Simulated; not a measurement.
## Electronic structure of CH$_{5}$Cl$_{2}$In in real space

```xyz
9

In   -1.0570    0.5429   -0.1237
C     1.1368   -0.2501   -0.0237
Cl   -1.9038    0.5121   -2.2651
Cl   -1.4519    2.2320    1.3909
H    -0.1235   -0.9297    0.4555
H    -1.1589   -1.2023    0.7113
H     1.4295   -0.2366   -1.0747
H     1.6368    0.5375    0.5426
H     1.4920   -1.2057    0.3871
```

A transition-state structure; geometry: PBE0-D4/def2-TZVP; core potentials replace the inner electrons of In.

Computed with an electronic-structure code, RKS PBE0-D4/def2-TZVPP.

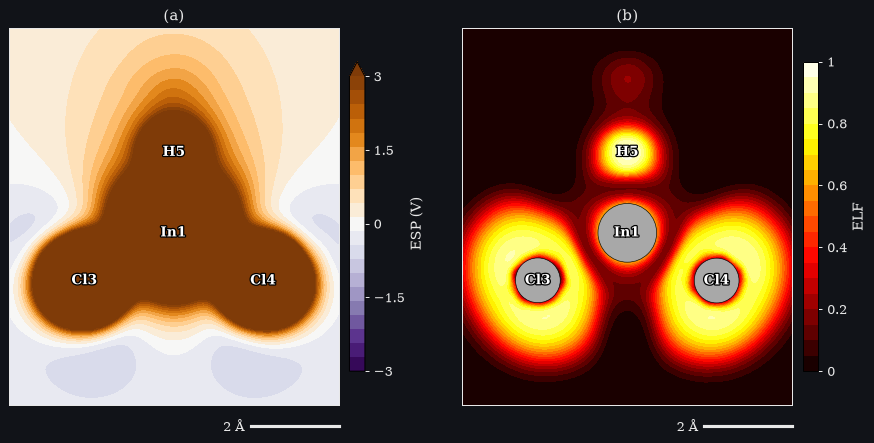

Figure 1. (a) molecular electrostatic potential; (b) electron localisation function on the plane of atoms Cl3, In1 and Cl4. Grey discs cover the atomic cores in the ELF map.

**Interpret the plot.**

- The section cuts through In, Cl and H sites.
- In–Cl (2.30 Å): the ELF peaks at about 0.80 in the valence shell of Cl, 0.8 Å from its nucleus, and drops to about 0.15 between the two atoms.
- In–H (1.84 Å): the ELF climbs to about 0.95 towards the hydrogen.
- The ELF also peaks beside Cl3 and Cl4, away from the bonds: lone-pair regions.
- In this plane, outside the dense part of the molecule, the potential is most negative (−0.6 V) near Cl3 and Cl4.

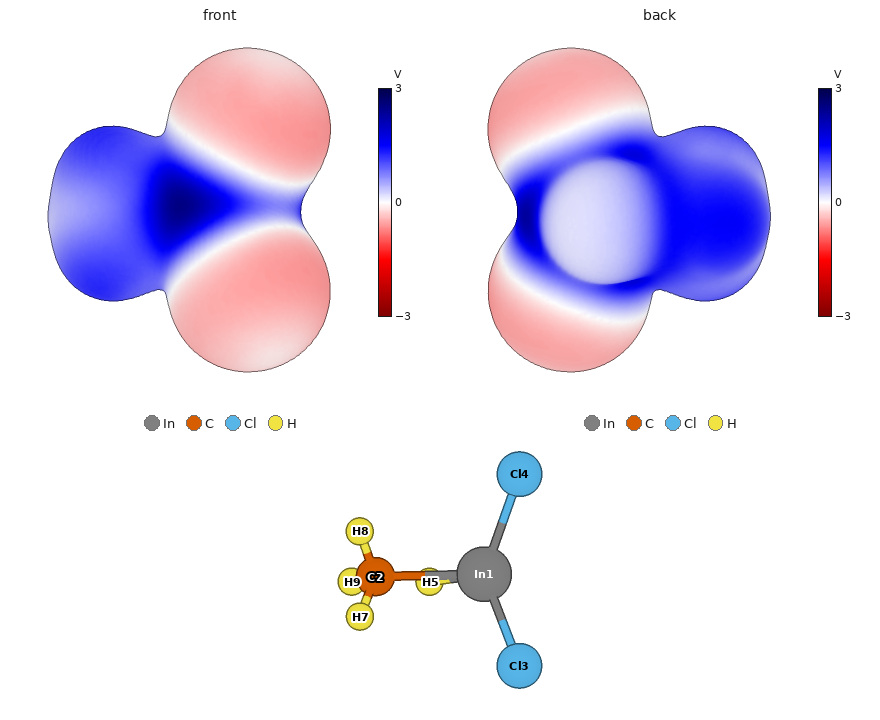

Figure 2. The molecular electrostatic potential painted on the density surface at 0.002 e/bohr³, seen from the front and from behind; red is negative and blue positive. The bare structure is drawn below in the same view.

**Describe the electrostatic potential map.**

The most negative region (about −0.6 V) lies over Cl3 and Cl4, the most positive (about +2.4 V) over In1.

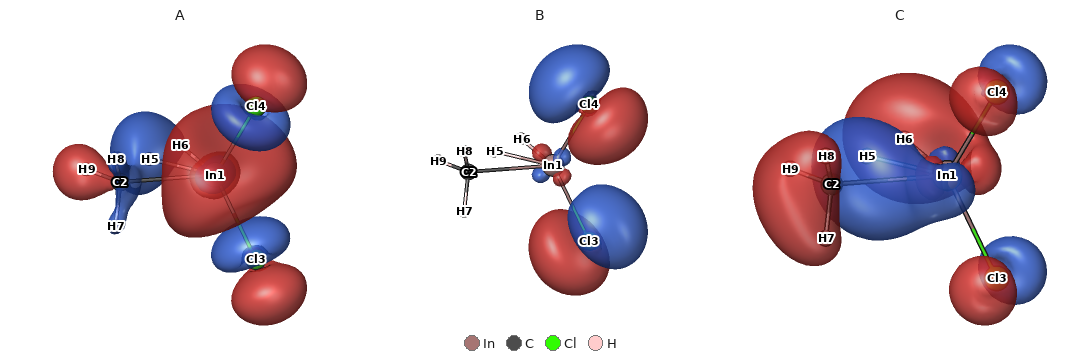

Figure 3. Three frontier orbitals at ±0.08 Å⁻³ᐟ² (red and blue are the two phases), in no order.

**Which picture is the HOMO−1, the HOMO and the LUMO?**

B is the HOMO−1 (−9.06 eV). By Hirshfeld shares it lies mainly on Cl3 (about 45 %), Cl4 (about 45 %) and In1 (about 5 %); largely a combination of lone pairs on Cl3 and Cl4. C is the HOMO (−7.67 eV). By Hirshfeld shares it lies mainly on C2 (about 30 %), H6 (about 25 %), In1 (about 15 %) and H5 (about 5 %). A is the LUMO (−2.18 eV). By Hirshfeld shares it lies mainly on In1 (about 45 %), Cl3 (about 20 %), Cl4 (about 20 %) and H5 (about 5 %).

**What is the HOMO–LUMO gap?**

5.49 eV between the orbital energies.

Time and hardware: the PBE0-D4/def2-TZVPP run behind this (9 atoms in its input) took 2.2 s of wall time on 8 threads of Arm Neoverse V1. Launch command: `dft run in.yaml --threads 8 --pin off --events-out ev --progress --plain --max-ram 19148MiB`. The host was shared, and the program was a development build.
